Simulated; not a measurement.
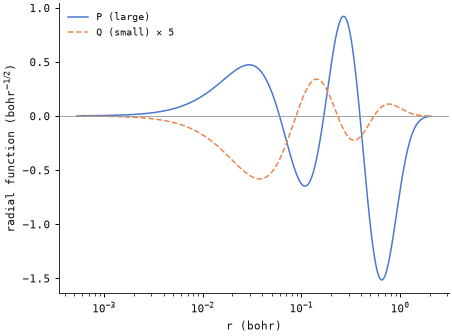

The Am²⁷⁺ ion; electrons: [Xe] 4f14. Level of theory: Dirac Kohn-Sham, PBE, spin-unpolarised, spherical densities, point nucleus. Computed with the in-house radial solver.

The plot shows the large and small radial components of the 5p3/2 spinor.

**What does the plot show?**

The spinor has κ = −2: the large component has l = 1 and 3 radial nodes (r = 0.0599, 0.169 and 0.392 bohr), the small one has l = 2. The small component carries 0.13 % of the norm; ⟨r⟩ = 0.663 bohr and the eigenvalue is −839.9 eV.

Time and hardware: the run behind this needed 0.16 s of wall time on one thread (processor not recorded).
